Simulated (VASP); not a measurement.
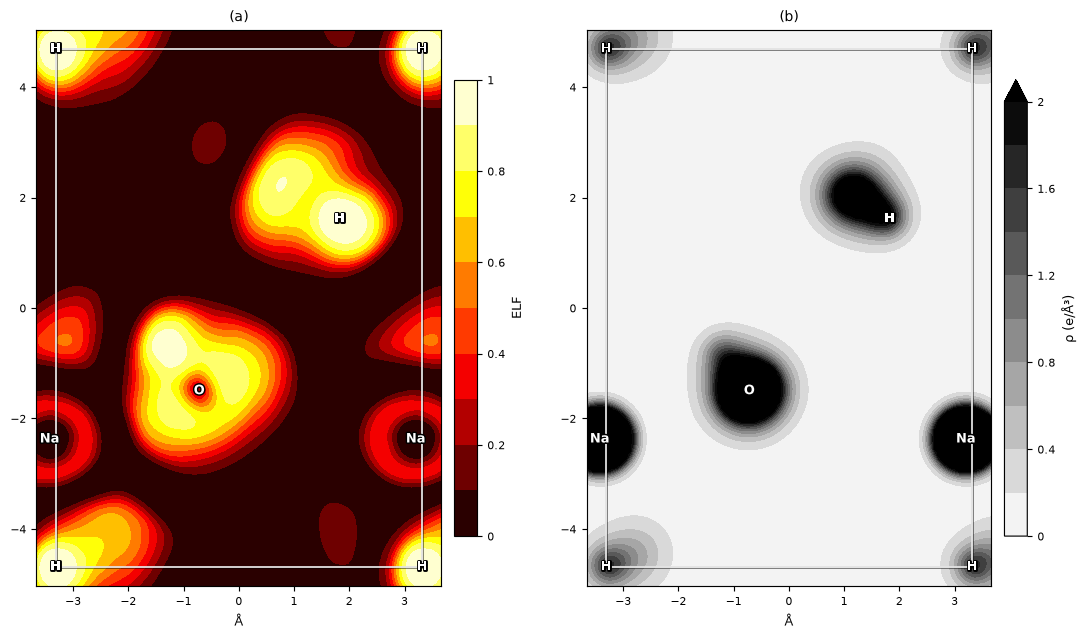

The picture shows: NaH₁₃O₇ (amorphous cell). (a) electron localisation function; (b) valence electron density on the (101̄) plane of the calculation cell.

Not relaxed (largest force 2.0 eV/Å); computed pressure about −2 GPa in this cell.

All numbers below come from VASP Kohn-Sham DFT of a periodic cell, r2SCAN with D3(BJ), VASP PAW PBE potentials, recommended (VASP).

Core electrons are frozen (PAW), and the valence fields are smoothed inside the atomic spheres.

```cif
data_structure
_symmetry_space_group_name_H-M 'P 1'
_symmetry_Int_Tables_number 1
_cell_length_a 6.6282
_cell_length_b 6.6282
_cell_length_c 6.6282
_cell_angle_alpha 90.000
_cell_angle_beta 90.000
_cell_angle_gamma 90.000
_cell_volume 291.20
loop_
_atom_site_label
_atom_site_type_symbol
_atom_site_fract_x
_atom_site_fract_y
_atom_site_fract_z
_atom_site_occupancy
O1 O 0.64411 0.67552 0.16760 1
O2 O 0.83157 0.05674 0.01287 1
O3 O 0.27952 0.45667 0.18411 1
O4 O 0.14070 0.72852 0.91379 1
O5 O 0.03841 0.22901 0.44473 1
O6 O 0.49577 0.76853 0.59962 1
O7 O 0.73092 0.40447 0.52485 1
H1 H 0.65091 0.76168 0.04692 1
H2 H 0.50701 0.60615 0.15672 1
H3 H 0.86946 0.12842 0.13605 1
H4 H 0.85023 0.15150 0.90900 1
H5 H 0.22013 0.54378 0.08008 1
H6 H 0.16561 0.37669 0.24972 1
H7 H 0.04678 0.83669 0.96243 1
H8 H 0.22246 0.79152 0.80827 1
H9 H 0.87769 0.33828 0.50323 1
H10 H 0.01155 0.09027 0.42622 1
H11 H 0.61229 0.68863 0.63969 1
H12 H 0.52995 0.80050 0.45667 1
H13 H 0.71623 0.48879 0.40436 1
Na1 Na 0.40163 0.36041 0.50709 1
```

What does the map show?

Answer. The plane passes through O, H and Na nuclei.
Atoms just off the plane (O, 0.5 Å away and H, 0.3 Å away) can leave unmarked features too.
The density dies away to nearly zero in the voids.
The ELF also peaks beside O, away from the bonds: lone-pair regions.

Does the calculation make it a metal, or give it a gap?

Answer. It is gapped, with a Kohn–Sham gap of 4.0 eV at the Γ point, the only k-point used.

Timing: the r2SCAN+D3(BJ) single point behind this (21 atoms in its input) needed 1.9 min of wall time on one MPI rank of Intel Xeon Platinum 8488C (Sapphire Rapids). Command: `mpirun -np 1 vasp_gam > vasp.out`. The host was shared with other jobs.
